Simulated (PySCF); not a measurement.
# Run report: C3H4F3NO, geometry relaxation (part 2 of 2)

Continued. System: C3H4F3NO, SMILES CNC(=O)C(F)(F)F. Method: PBE0-D3(BJ)/def2-SVP geometry optimisation from a GFN2-xTB Hessian, gas phase (PySCF 2.14.0). 

Geometry of the input (Å):
```
C  -1.8756  -0.3342  0.2946
N  -0.4962  -0.3030  -0.1332
C  0.4306  0.4249  0.5015
O  0.4376  0.7378  1.6633
C  1.5682  0.8511  -0.4729
F  1.0774  1.5663  -1.5037
F  2.5084  1.5772  0.1121
F  2.1619  -0.2269  -1.0211
H  -2.1679  -1.3519  0.5543
H  -1.9659  0.3052  1.1705
H  -2.5259  0.0381  -0.4973
H  -0.2433  -0.8539  -0.9403
```

Trajectory as extended XYZ, continued:
```
12
Properties=species:S:1:pos:R:3:forces:R:3 step=18 energy=-14838.14770
C    -1.8468   -0.4671    0.3720   -0.0070  -0.0100  -0.0150
N    -0.5384   -0.2448   -0.1871    0.0020  -0.0160  -0.0220
C     0.3109    0.6693    0.3244    0.0040  -0.0330  -0.0630
O     0.1140    1.3723    1.2860   -0.0150   0.0480   0.0800
C     1.6195    0.8217   -0.4771    0.0740   0.0260  -0.0010
F     1.5402    1.8914   -1.2682    0.0360  -0.0880   0.0740
F     2.6534    0.9706    0.3358   -0.1190  -0.0210  -0.1140
F     1.8523   -0.2465   -1.2612    0.0100   0.0700   0.0320
H    -1.9884   -1.5232    0.6511    0.0130   0.0280  -0.0060
H    -1.9340    0.1548    1.2723   -0.0050  -0.0010  -0.0040
H    -2.6401   -0.1776   -0.3368    0.0140  -0.0150   0.0220
H    -0.2334   -0.7904   -0.9833   -0.0070   0.0140   0.0180
12
Properties=species:S:1:pos:R:3:forces:R:3 step=19 energy=-14838.14882
C    -1.8444   -0.4716    0.3754   -0.0180  -0.0020  -0.0200
N    -0.5331   -0.2572   -0.1786    0.0120   0.0550   0.0340
C     0.3061    0.6753    0.3175   -0.0270   0.0430   0.0340
O     0.0986    1.3996    1.2637    0.0140  -0.0800  -0.0560
C     1.6187    0.8227   -0.4789    0.0380   0.0100   0.0680
F     1.5598    1.9148   -1.2348    0.0260   0.0130  -0.0090
F     2.6554    0.9277    0.3371   -0.0840  -0.0130  -0.0530
F     1.8335   -0.2244   -1.2931    0.0100  -0.0090  -0.0170
H    -1.9882   -1.5229    0.6686    0.0140   0.0070   0.0010
H    -1.9362    0.1638    1.2652   -0.0120   0.0030   0.0090
H    -2.6337   -0.1926   -0.3421    0.0130  -0.0120   0.0210
H    -0.2274   -0.8046   -0.9720    0.0160  -0.0160  -0.0130
12
Properties=species:S:1:pos:R:3:forces:R:3 step=20 energy=-14838.14944
C    -1.8443   -0.4726    0.3773   -0.0120  -0.0090  -0.0120
N    -0.5342   -0.2555   -0.1796   -0.0490  -0.1220  -0.0940
C     0.3038    0.6759    0.3126    0.0350   0.0310  -0.0740
O     0.0933    1.4031    1.2530    0.0030   0.0670   0.1340
C     1.6192    0.8222   -0.4788   -0.0050   0.0750  -0.0490
F     1.5773    1.9332   -1.2113    0.0010  -0.0520   0.0130
F     2.6532    0.8994    0.3401   -0.0010  -0.0380   0.0120
F     1.8230   -0.2091   -1.3169    0.0090   0.0090   0.0100
H    -1.9778   -1.5194    0.6942    0.0180   0.0350  -0.0080
H    -1.9427    0.1816    1.2530   -0.0180  -0.0050   0.0040
H    -2.6354   -0.2175   -0.3475    0.0240  -0.0130   0.0290
H    -0.2259   -0.8108   -0.9684   -0.0060   0.0230   0.0350
12
Properties=species:S:1:pos:R:3:forces:R:3 step=21 energy=-14838.15013
C    -1.8439   -0.4756    0.3795    0.0120  -0.0060  -0.0150
N    -0.5343   -0.2568   -0.1788   -0.0200  -0.0360  -0.0390
C     0.2998    0.6838    0.3070    0.0220  -0.0210  -0.0920
O     0.0870    1.4169    1.2422   -0.0100   0.0590   0.1140
C     1.6193    0.8241   -0.4801    0.0170   0.0490  -0.0330
F     1.5938    1.9413   -1.2031    0.0070  -0.0620   0.0340
F     2.6518    0.8799    0.3451   -0.0500  -0.0270  -0.0340
F     1.8144   -0.2027   -1.3266    0.0120   0.0270   0.0220
H    -1.9735   -1.5218    0.6973    0.0110   0.0120   0.0000
H    -1.9450    0.1789    1.2543   -0.0070   0.0040   0.0140
H    -2.6361   -0.2235   -0.3439    0.0090  -0.0100   0.0080
H    -0.2239   -0.8138   -0.9649   -0.0030   0.0120   0.0210
12
Properties=species:S:1:pos:R:3:forces:R:3 step=22 energy=-14838.15035
C    -1.8428   -0.4789    0.3821    0.0470  -0.0070  -0.0170
N    -0.5381   -0.2496   -0.1834   -0.0100   0.0360   0.0100
C     0.2937    0.6965    0.2986    0.0140  -0.0920  -0.1100
O     0.0803    1.4314    1.2320   -0.0250   0.0810   0.1160
C     1.6193    0.8260   -0.4815   -0.0150  -0.0810   0.0790
F     1.6169    1.9396   -1.2009    0.0000   0.1440  -0.0390
F     2.6450    0.8602    0.3529   -0.0080   0.0180   0.0130
F     1.8088   -0.1993   -1.3274    0.0060  -0.0920  -0.0620
H    -1.9602   -1.5263    0.6968   -0.0020  -0.0260   0.0110
H    -1.9463    0.1701    1.2596    0.0080   0.0270   0.0340
H    -2.6418   -0.2321   -0.3336   -0.0180   0.0010  -0.0300
H    -0.2254   -0.8071   -0.9673    0.0020  -0.0110  -0.0050
12
Properties=species:S:1:pos:R:3:forces:R:3 step=23 energy=-14838.14934
C    -1.8384   -0.4883    0.3904   -0.0060  -0.0310   0.0180
N    -0.5392   -0.2503   -0.1840    0.0060   0.1150   0.0800
C     0.2795    0.7188    0.2762   -0.0450   0.0640   0.0420
O     0.0506    1.4820    1.1869    0.0330  -0.1060  -0.0980
C     1.6187    0.8279   -0.4845    0.2100  -0.0030   0.0360
F     1.6807    1.9831   -1.1444    0.0280  -0.2400   0.1660
F     2.6383    0.7650    0.3714   -0.3090   0.0550  -0.3050
F     1.7717   -0.1648   -1.3840    0.0160   0.1640   0.1210
H    -1.9316   -1.5297    0.7385   -0.0050   0.0390  -0.0110
H    -1.9550    0.1854    1.2496    0.0180  -0.0040  -0.0190
H    -2.6461   -0.2816   -0.3312    0.0380  -0.0080   0.0080
H    -0.2199   -0.8171   -0.9571    0.0170  -0.0460  -0.0390
12
Properties=species:S:1:pos:R:3:forces:R:3 step=24 energy=-14838.15130
C    -1.8416   -0.4788    0.3823   -0.0080  -0.0010  -0.0010
N    -0.5375   -0.2514   -0.1840   -0.0150   0.0330   0.0290
C     0.2937    0.6945    0.2978   -0.0190  -0.0150  -0.0420
O     0.0782    1.4332    1.2293    0.0040   0.0060   0.0370
C     1.6188    0.8240   -0.4807   -0.0250   0.0240  -0.0420
F     1.6190    1.9490   -1.1889   -0.0020  -0.0100   0.0010
F     2.6435    0.8504    0.3526    0.0390  -0.0140   0.0350
F     1.8049   -0.1954   -1.3380   -0.0020   0.0080   0.0010
H    -1.9577   -1.5238    0.7084    0.0040   0.0000   0.0020
H    -1.9467    0.1801    1.2540    0.0050  -0.0020  -0.0060
H    -2.6409   -0.2415   -0.3383    0.0120  -0.0060   0.0050
H    -0.2245   -0.8098   -0.9666    0.0080  -0.0240  -0.0190
12
Properties=species:S:1:pos:R:3:forces:R:3 step=25 energy=-14838.15200
C    -1.8408   -0.4806    0.3845   -0.0130   0.0000   0.0060
N    -0.5393   -0.2494   -0.1862   -0.0140  -0.0530  -0.0360
C     0.2894    0.6996    0.2910    0.0140   0.0120  -0.0320
O     0.0714    1.4435    1.2178    0.0000   0.0150   0.0440
C     1.6183    0.8251   -0.4818    0.0250   0.0170  -0.0250
F     1.6362    1.9626   -1.1698    0.0100  -0.0480   0.0230
F     2.6412    0.8218    0.3578   -0.0270  -0.0050  -0.0300
F     1.7950   -0.1823   -1.3562   -0.0050   0.0400   0.0240
H    -1.9482   -1.5228    0.7245    0.0060   0.0190  -0.0030
H    -1.9488    0.1892    1.2479   -0.0050  -0.0110  -0.0150
H    -2.6423   -0.2590   -0.3391    0.0160  -0.0080   0.0180
H    -0.2228   -0.8170   -0.9625   -0.0080   0.0220   0.0250
12
Properties=species:S:1:pos:R:3:forces:R:3 step=26 energy=-14838.15273
C    -1.8395   -0.4846    0.3883   -0.0120  -0.0050   0.0070
N    -0.5415   -0.2484   -0.1881    0.0050   0.0040   0.0040
C     0.2832    0.7090    0.2809    0.0090  -0.0020  -0.0180
O     0.0622    1.4592    1.2022   -0.0050   0.0110   0.0240
C     1.6182    0.8264   -0.4834    0.0540   0.0380  -0.0200
F     1.6644    1.9775   -1.1483    0.0050  -0.1120   0.0620
F     2.6355    0.7852    0.3651   -0.0720   0.0060  -0.0810
F     1.7819   -0.1673   -1.3762   -0.0010   0.0600   0.0360
H    -1.9349   -1.5230    0.7441    0.0030   0.0290  -0.0070
H    -1.9534    0.1970    1.2418   -0.0020  -0.0150  -0.0190
H    -2.6439   -0.2825   -0.3376    0.0140  -0.0080   0.0190
H    -0.2230   -0.8179   -0.9610    0.0010  -0.0060  -0.0080
12
Properties=species:S:1:pos:R:3:forces:R:3 step=27 energy=-14838.15301
C    -1.8394   -0.4845    0.3879    0.0010  -0.0040  -0.0010
N    -0.5412   -0.2475   -0.1881    0.0000   0.0190   0.0140
C     0.2835    0.7096    0.2819   -0.0020  -0.0110  -0.0070
O     0.0628    1.4587    1.2043    0.0000   0.0040   0.0090
C     1.6182    0.8266   -0.4832    0.0260  -0.0160  -0.0020
F     1.6636    1.9740   -1.1501    0.0050  -0.0150   0.0200
F     2.6356    0.7869    0.3637   -0.0340   0.0070  -0.0370
F     1.7820   -0.1683   -1.3740   -0.0050   0.0250   0.0150
H    -1.9342   -1.5227    0.7426    0.0000   0.0100   0.0000
H    -1.9548    0.1957    1.2417    0.0030  -0.0020  -0.0040
H    -2.6440   -0.2823   -0.3370    0.0050  -0.0050   0.0040
H    -0.2228   -0.8157   -0.9618    0.0010  -0.0110  -0.0110
12
Properties=species:S:1:pos:R:3:forces:R:3 step=28 energy=-14838.15350
C    -1.8388   -0.4852    0.3886   -0.0050   0.0010  -0.0010
N    -0.5408   -0.2482   -0.1876   -0.0020   0.0120   0.0070
C     0.2824    0.7113    0.2801    0.0000  -0.0220  -0.0130
O     0.0608    1.4622    1.2007   -0.0040   0.0080   0.0120
C     1.6176    0.8270   -0.4837    0.0130  -0.0220  -0.0020
F     1.6712    1.9807   -1.1375    0.0030   0.0040   0.0020
F     2.6342    0.7716    0.3627   -0.0100   0.0020  -0.0170
F     1.7752   -0.1595   -1.3848   -0.0050   0.0210   0.0140
H    -1.9297   -1.5197    0.7546    0.0000   0.0040   0.0020
H    -1.9590    0.2037    1.2347    0.0040  -0.0040  -0.0050
H    -2.6428   -0.2947   -0.3401    0.0060  -0.0050   0.0030
H    -0.2213   -0.8186   -0.9597   -0.0020   0.0000  -0.0020
12
Properties=species:S:1:pos:R:3:forces:R:3 step=29 energy=-14838.15434
C    -1.8375   -0.4875    0.3910   -0.0180  -0.0100   0.0070
N    -0.5417   -0.2476   -0.1890   -0.0180  -0.0160  -0.0040
C     0.2789    0.7152    0.2743    0.0090   0.0240   0.0200
O     0.0539    1.4704    1.1911    0.0090  -0.0020  -0.0020
C     1.6175    0.8273   -0.4842    0.0180   0.0070   0.0010
F     1.6931    1.9964   -1.1079   -0.0040  -0.0190   0.0090
F     2.6318    0.7331    0.3626   -0.0160   0.0000  -0.0160
F     1.7604   -0.1389   -1.4088   -0.0020   0.0130   0.0070
H    -1.9153   -1.5131    0.7874    0.0030   0.0360  -0.0150
H    -1.9681    0.2239    1.2174   -0.0030  -0.0170  -0.0180
H    -2.6417   -0.3296   -0.3460    0.0200  -0.0060   0.0230
H    -0.2221   -0.8189   -0.9600    0.0030  -0.0100  -0.0130
12
Properties=species:S:1:pos:R:3:forces:R:3 step=30 energy=-14838.15441
C    -1.8376   -0.4874    0.3909    0.0060   0.0060  -0.0020
N    -0.5412   -0.2491   -0.1880    0.0010  -0.0150  -0.0120
C     0.2793    0.7146    0.2749    0.0060   0.0090   0.0070
O     0.0547    1.4701    1.1914    0.0010  -0.0020   0.0010
C     1.6173    0.8275   -0.4845   -0.0040   0.0300   0.0010
F     1.6923    1.9976   -1.1066   -0.0100  -0.0170   0.0040
F     2.6318    0.7330    0.3607    0.0130  -0.0050   0.0150
F     1.7597   -0.1371   -1.4096   -0.0010  -0.0100  -0.0200
H    -1.9174   -1.5114    0.7874    0.0040  -0.0060   0.0020
H    -1.9688    0.2240    1.2161   -0.0040   0.0020   0.0020
H    -2.6397   -0.3291   -0.3465   -0.0090   0.0000  -0.0030
H    -0.2213   -0.8221   -0.9582   -0.0020   0.0080   0.0050
12
Properties=species:S:1:pos:R:3:forces:R:3 step=31 energy=-14838.15455
C    -1.8375   -0.4873    0.3907   -0.0040   0.0020  -0.0010
N    -0.5405   -0.2495   -0.1871   -0.0020  -0.0020  -0.0030
C     0.2800    0.7143    0.2758    0.0010  -0.0120  -0.0070
O     0.0557    1.4699    1.1921   -0.0020   0.0060   0.0120
C     1.6173    0.8275   -0.4844   -0.0090  -0.0090  -0.0090
F     1.6921    1.9991   -1.1019    0.0030   0.0130  -0.0070
F     2.6326    0.7278    0.3594    0.0130  -0.0030   0.0060
F     1.7572   -0.1338   -1.4145   -0.0030   0.0070   0.0100
H    -1.9154   -1.5093    0.7934    0.0010   0.0030  -0.0010
H    -1.9726    0.2290    1.2115    0.0010  -0.0060  -0.0050
H    -2.6389   -0.3355   -0.3494    0.0020  -0.0020   0.0040
H    -0.2206   -0.8217   -0.9577   -0.0020   0.0030   0.0000
```

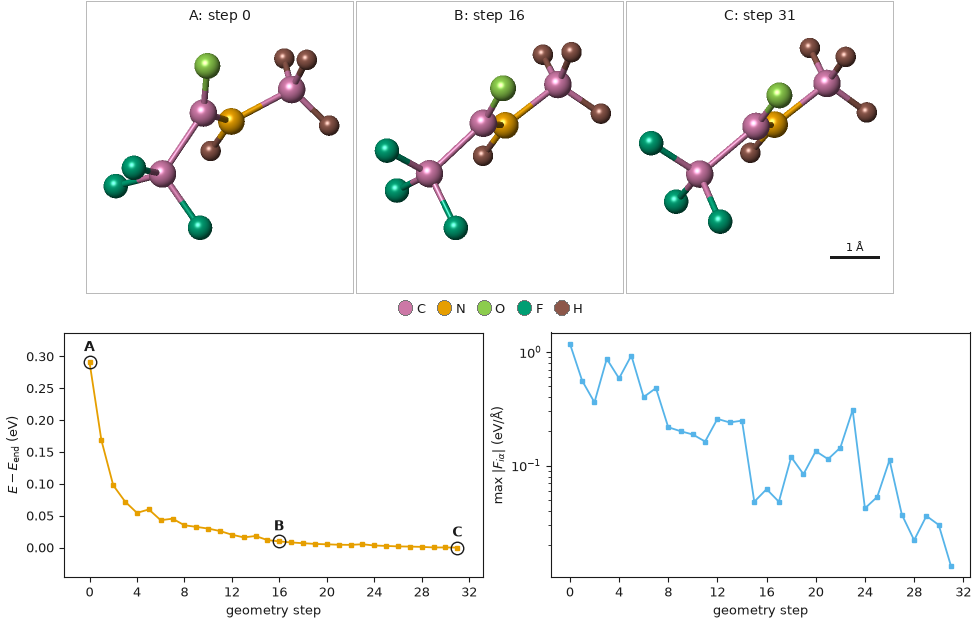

Figure 1. Frames of the relaxation (ball-and-stick view, seen at a tilt) above the curves, on which the letters mark them (steps are counted from 0).

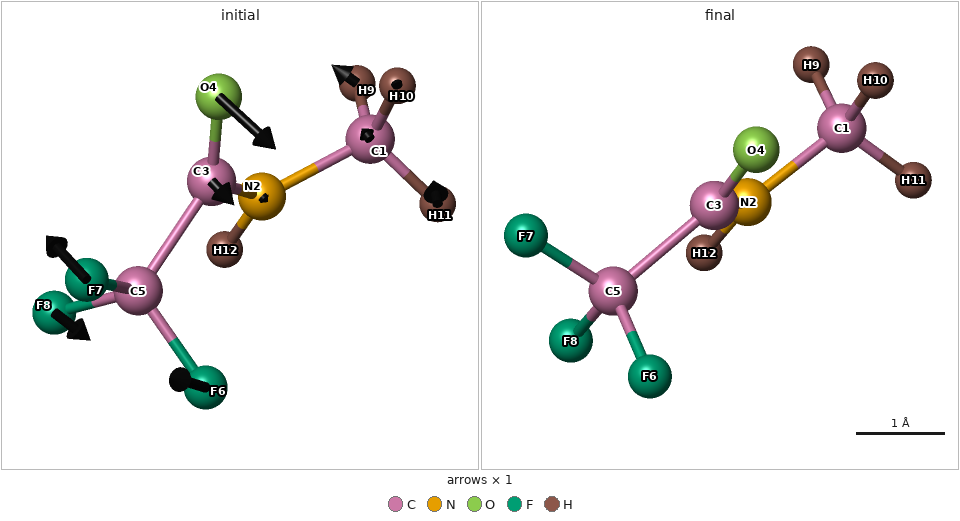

Figure 2. Before (left) and after (right) the relaxation, at one scale (ball-and-stick view, seen at a tilt). The black arrows give the displacements, at true length. O4 moves most after the best rigid fit: 0.94 Å. Largest moves by element: O 0.94 Å, F 0.90 Å, H 0.41 Å, C 0.39 Å, N 0.09 Å. Among the contacts that change: C5–F6 1.347 → 1.326 Å, C3–C5 1.557 → 1.542 Å, C1–H10 1.088 → 1.098 Å, N2–C3 1.339 → 1.348 Å. Among the angles that change: N2–C3–C5 111.0° → 114.3°, C3–C5–F7 113.1° → 110.2°, O4–C3–C5 121.9° → 119.3°. After 31 geometry steps the energy has fallen by 0.291 eV. Largest force component: 1.2 eV/Å at the start, 0.013 eV/Å at the end. (Atoms are counted from 1 in the order of the input.)

Results in brief:

| quantity | value |
| --- | --- |
| outcome | converged |
| total energy | −545.292127 hartree |
| wall time | 3.7 min |
| peak memory | 0.48 GiB |

Hardware: one thread of Arm Neoverse V1. The host was shared with other jobs.
